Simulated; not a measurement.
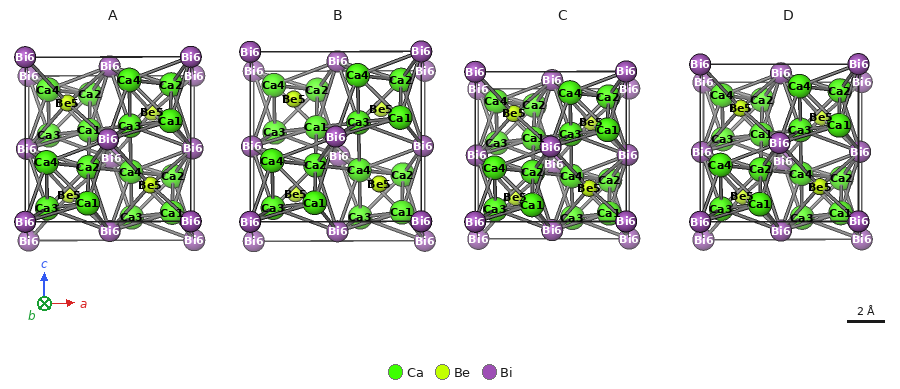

4 geometries from one relaxation of a crystal of Ca$_{4}$BeBi (built on the HoCdCu4 type) (coarse preliminary run), in shuffled order. The picture is a ball-and-stick view of the conventional cell (4 times the calculation's cell), seen from a free direction. Lengths and directions refer to the drawn axes.

Case: HoCdCu4 type (F-43m, No. 216).

Computed with an electronic-structure code, DFT PBE, scalar-relativistic, plane waves, PAW. Set-up: plane-wave cutoff 420 eV; k-point mesh 4 × 4 × 4; occupations gaussian; smearing width 0.1 eV; no spin polarisation; cell and atoms relaxed; force threshold 0.04 eV/Å; at most 70 steps.

Order the frames from highest to lowest energy.

Answer. C, D, A, B. They are steps 0, 1, 2, 7, at +284 meV per atom, +102 meV per atom, +18.3 meV per atom relative to the last. The atoms keep their places relative to the cell (all moves are under 0.005 Å). The volume changes by +45.5 %, with a = b = c 8.266 → 9.367 Å (+13.3 %). Some distances before and after: Be5–Bi6 3.579 → 4.056 Å, Ca1–Bi6 3.425 → 3.882 Å, Ca1–Ca2 2.904 → 3.296 Å, Ca1–Ca2 (another image) 2.940 → 3.327 Å. The space group stays F-43m (No. 216). After 5 accepted moves (7 points after the start) the energy has fallen by 284 meV per atom. Largest force component: 0.073 eV/Å at the start, 0.0022 eV/Å at the end. Pressure: 11.28 GPa at the start and 0.00 GPa at the end. At 2 points the geometry stayed and the basis and grid were re-selected for the new cell (energy shift of 3.9 meV per atom at most each time). The run took 28 s on 1 thread of Arm Neoverse V2, on a shared host, peak memory 0.4 GiB.
